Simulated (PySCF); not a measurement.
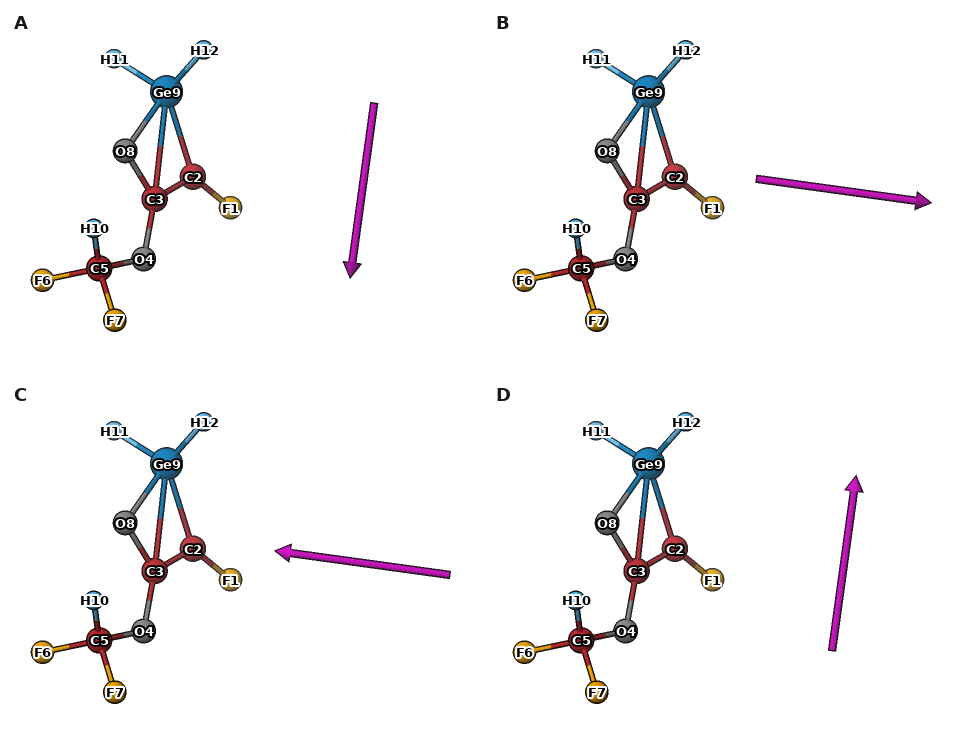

The same molecule four times, each with an arrow. Computed geometry: GFN2-xTB optimisation. No frequency run is at hand to confirm it as a minimum. Properties computed with PBE0/def2-SVPD, gas phase (PySCF 2.14.0).

> Which arrow points along the dipole moment, from the negative to the positive end?

D. The dipole moment is 4.58 D; it points from the side of F7 to the side of H12 (the outermost atoms at the two ends).

The geometry is semi-empirical. Around Ge such bond lengths and angles can be off by a tenth of an ångström or more and by several degrees, and values that hang on the shape move with them.

Cost: the TDDFT PBE0/def2-SVPD run behind this (12 atoms in its input) needed 2.1 min of wall time on one thread of Intel Xeon at 2.5 GHz, with a peak memory of 0.94 GiB. The host was shared, so the time is rough.
